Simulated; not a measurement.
## Run report: HOF, frequency calculation

System: HOF (hypofluorous acid).
Method: B3LYP/6-31G*, RKS.

The geometry was optimised with B3LYP/6-31G*. Figures and captions count atoms from 1; the log counts them from 0 in places.

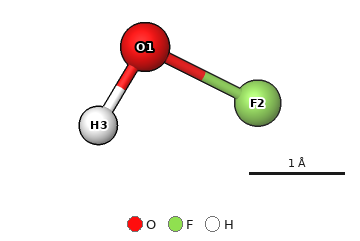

**Figure 1.** The structure (ball-and-stick view, seen at a tilt; atoms are numbered from 1 in the order of the input). Bond lengths as drawn: F–O 1.43 Å and H–O 0.98 Å.

## The input
```yaml
crystal:
  periodic: [false, false, false]
  atoms:
    - {symbol: O, position_ang: [0.441265, -0.219845, 0.221217]}
    - {symbol: F, position_ang: [-0.228802, 1.025786, -0.013578]}
    - {symbol: H, position_ang: [-0.212473, -0.805941, -0.207640]}
basis:
  gaussian: {orbitals: "6-31G*"}
hamiltonian: {xc: {name: B3LYP}}
phonons: {temperatures: {t_min: 298.15, t_max: 298.15, t_step: 1}}
```

Launch command:
```bash
dft run job.yaml --threads 1 --pin off --max-ram 3480MiB --events-out events.jsonl --progress --plain --runs-dir runs
```

## What the program printed
```
Functional definition: B3LYP
  name "B3LYP"
  parameter a0 = 0.2
  parameter ax = 0.72
  parameter ac = 0.81
  exchange = (1 - a0 - ax)*slater_x + ax*b88_x + a0*exact_x
  correlation = (1 - ac)*vwn_rpa_c + ac*lyp_c
307 factors; integrals over basis functions are off by at most 3.7e-4 eV
mean field evaluation 1: about -4775.2505 eV, gradient 2.4e1 eV
mean field evaluation 2: about -4774.7180 eV, gradient 3.0e1 eV
mean field evaluation 4: about -4776.2097 eV, gradient 1.3e0 eV
mean field evaluation 8: about -4776.2100 eV, gradient 3.2e-3 eV
mean field -4776.21000940 eV, -175.5224804140 hartree, gradient 3.9e-5 eV, S^2 0.000000; 0 other end points of the search recorded, 0 dependent functions left out
the calculation of the forces begins
reference -4776.21009612 eV, -175.5224836010 hartree; 9, 9 occupied and 23, 23 virtual orbitals, 307 factors
these checks for a lower state are left out or cut short: stability, starts, cluster_reference, orbital_swaps, neighbouring_geometries, increment
307 factors; integrals over basis functions are off by at most 3.7e-4 eV
mean field evaluation 16: about -4776.2099 eV, gradient 9.2e-5 eV
mean field -4776.20987010 eV, -175.5224752947 hartree, gradient 2.6e-6 eV, S^2 0.000000; 0 other end points of the search recorded, 0 dependent functions left out
the calculation of the forces begins
reference -4776.20995687 eV, -175.5224784835 hartree; 9, 9 occupied and 23, 23 virtual orbitals, 307 factors
these checks for a lower state are left out or cut short: stability, starts, cluster_reference, orbital_swaps, neighbouring_geometries, increment
307 factors; integrals over basis functions are off by at most 3.6e-4 eV
mean field -4776.20987404 eV, -175.5224754397 hartree, gradient 1.9e-6 eV, S^2 0.000000; 0 other end points of the search recorded, 0 dependent functions left out
the calculation of the forces begins
reference -4776.20996072 eV, -175.5224786250 hartree; 9, 9 occupied and 23, 23 virtual orbitals, 307 factors
these checks for a lower state are left out or cut short: stability, starts, cluster_reference, orbital_swaps, neighbouring_geometries, increment
307 factors; integrals over basis functions are off by at most 3.6e-4 eV
mean field evaluation 32: about -4776.2099 eV, gradient 1.4e-6 eV
mean field -4776.20994580 eV, -175.5224780769 hartree, gradient 1.1e-6 eV, S^2 0.000000; 0 other end points of the search recorded, 0 dependent functions left out
the calculation of the forces begins
reference -4776.21003250 eV, -175.5224812629 hartree; 9, 9 occupied and 23, 23 virtual orbitals, 307 factors
these checks for a lower state are left out or cut short: stability, starts, cluster_reference, orbital_swaps, neighbouring_geometries, increment
307 factors; integrals over basis functions are off by at most 3.7e-4 eV
mean field -4776.20994215 eV, -175.5224779427 hartree, gradient 9.2e-7 eV, S^2 0.000000; 0 other end points of the search recorded, 0 dependent functions left out
the calculation of the forces begins
reference -4776.21002890 eV, -175.5224811308 hartree; 9, 9 occupied and 23, 23 virtual orbitals, 307 factors
these checks for a lower state are left out or cut short: stability, starts, cluster_reference, orbital_swaps, neighbouring_geometries, increment
307 factors; integrals over basis functions are off by at most 3.7e-4 eV
mean field -4776.20998316 eV, -175.5224794498 hartree, gradient 2.9e-6 eV, S^2 0.000000; 0 other end points of the search recorded, 0 dependent functions left out
the calculation of the forces begins
reference -4776.21006989 eV, -175.5224826370 hartree; 9, 9 occupied and 23, 23 virtual orbitals, 307 factors
these checks for a lower state are left out or cut short: stability, starts, cluster_reference, orbital_swaps, neighbouring_geometries, increment
307 factors; integrals over basis functions are off by at most 3.7e-4 eV
mean field -4776.20998360 eV, -175.5224794657 hartree, gradient 2.0e-6 eV, S^2 0.000000; 0 other end points of the search recorded, 0 dependent functions left out
the calculation of the forces begins
reference -4776.21007032 eV, -175.5224826527 hartree; 9, 9 occupied and 23, 23 virtual orbitals, 307 factors
these checks for a lower state are left out or cut short: stability, starts, cluster_reference, orbital_swaps, neighbouring_geometries, increment
307 factors; integrals over basis functions are off by at most 3.7e-4 eV
mean field -4776.20996331 eV, -175.5224787201 hartree, gradient 9.1e-7 eV, S^2 0.000000; 0 other end points of the search recorded, 0 dependent functions left out
the calculation of the forces begins
reference -4776.21005000 eV, -175.5224819061 hartree; 9, 9 occupied and 23, 23 virtual orbitals, 307 factors
these checks for a lower state are left out or cut short: stability, starts, cluster_reference, orbital_swaps, neighbouring_geometries, increment
307 factors; integrals over basis functions are off by at most 3.7e-4 eV
mean field evaluation 64: about -4776.2099 eV, gradient 1.0e-1 eV
mean field -4776.20996522 eV, -175.5224787905 hartree, gradient 8.9e-7 eV, S^2 0.000000; 0 other end points of the search recorded, 0 dependent functions left out
the calculation of the forces begins
reference -4776.21005197 eV, -175.5224819786 hartree; 9, 9 occupied and 23, 23 virtual orbitals, 307 factors
these checks for a lower state are left out or cut short: stability, starts, cluster_reference, orbital_swaps, neighbouring_geometries, increment
307 factors; integrals over basis functions are off by at most 3.6e-4 eV
mean field -4776.20990856 eV, -175.5224767084 hartree, gradient 1.7e-6 eV, S^2 0.000000; 0 other end points of the search recorded, 0 dependent functions left out
the calculation of the forces begins
reference -4776.20999524 eV, -175.5224798935 hartree; 9, 9 occupied and 23, 23 virtual orbitals, 307 factors
these checks for a lower state are left out or cut short: stability, starts, cluster_reference, orbital_swaps, neighbouring_geometries, increment
307 factors; integrals over basis functions are off by at most 3.7e-4 eV
mean field -4776.20990408 eV, -175.5224765436 hartree, gradient 9.1e-7 eV, S^2 0.000000; 0 other end points of the search recorded, 0 dependent functions left out
the calculation of the forces begins
reference -4776.20999086 eV, -175.5224797326 hartree; 9, 9 occupied and 23, 23 virtual orbitals, 307 factors
these checks for a lower state are left out or cut short: stability, starts, cluster_reference, orbital_swaps, neighbouring_geometries, increment
307 factors; integrals over basis functions are off by at most 3.7e-4 eV
mean field -4776.20997571 eV, -175.5224791760 hartree, gradient 1.7e-6 eV, S^2 0.000000; 0 other end points of the search recorded, 0 dependent functions left out
the calculation of the forces begins
reference -4776.21006249 eV, -175.5224823652 hartree; 9, 9 occupied and 23, 23 virtual orbitals, 307 factors
these checks for a lower state are left out or cut short: stability, starts, cluster_reference, orbital_swaps, neighbouring_geometries, increment
307 factors; integrals over basis functions are off by at most 3.6e-4 eV
mean field evaluation 96: about -4776.2100 eV, gradient 2.4e-6 eV
mean field -4776.20997747 eV, -175.5224792406 hartree, gradient 1.8e-6 eV, S^2 0.000000; 0 other end points of the search recorded, 0 dependent functions left out
the calculation of the forces begins
reference -4776.21006414 eV, -175.5224824255 hartree; 9, 9 occupied and 23, 23 virtual orbitals, 307 factors
Total energy: -4776.21009612 eV, -175.5224836010 hartree
Atom 0 at     0.441265    -0.219845     0.221217 Å, force    -0.000789    -0.000971    -0.000547 eV/Å
Atom 1 at    -0.228802     1.025786    -0.013578 Å, force    -0.000100     0.000503     0.000000 eV/Å
Atom 2 at    -0.212473    -0.805941    -0.207640 Å, force     0.000889     0.000469     0.000547 eV/Å
Dipole moment:    -0.199366    -0.331807    -0.147762 e Å
Vibrations: 1000.31 1410.73 3682.78 cm⁻¹, zero-point energy 0.377769 eV
```

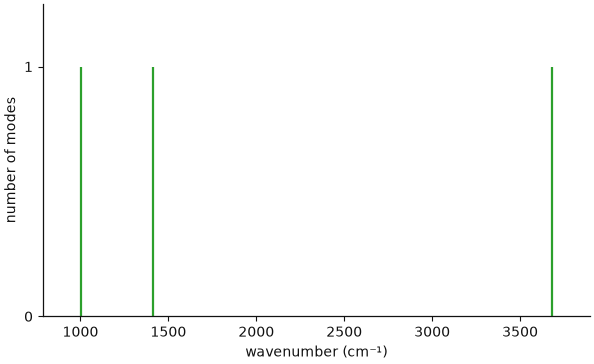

**Figure 2.** Harmonic vibrational wavenumbers from the force constants; neighbouring modes closer than 12 cm⁻¹ are counted in one stick. 3 modes from 1000 to 3683 cm⁻¹, none imaginary.

## Key numbers

```json
{"quantity": "outcome", "value": "converged"}
{"quantity": "total energy", "value": "−175.522484 hartree"}
{"quantity": "basis functions", "value": "32"}
{"quantity": "largest force", "value": "0.001 eV/Å"}
{"quantity": "zero-point energy", "value": "0.013883 hartree"}
{"quantity": "dipole moment", "value": "1.99 D"}
{"quantity": "wavenumbers, lowest and highest", "value": "1000 and 3683 cm⁻¹"}
{"quantity": "hardware", "value": "1 thread of Arm Neoverse V1, 24 GiB of memory available, shared host"}
{"quantity": "wall time", "value": "3.9 s"}
{"quantity": "peak memory", "value": "0.08 GiB"}
```
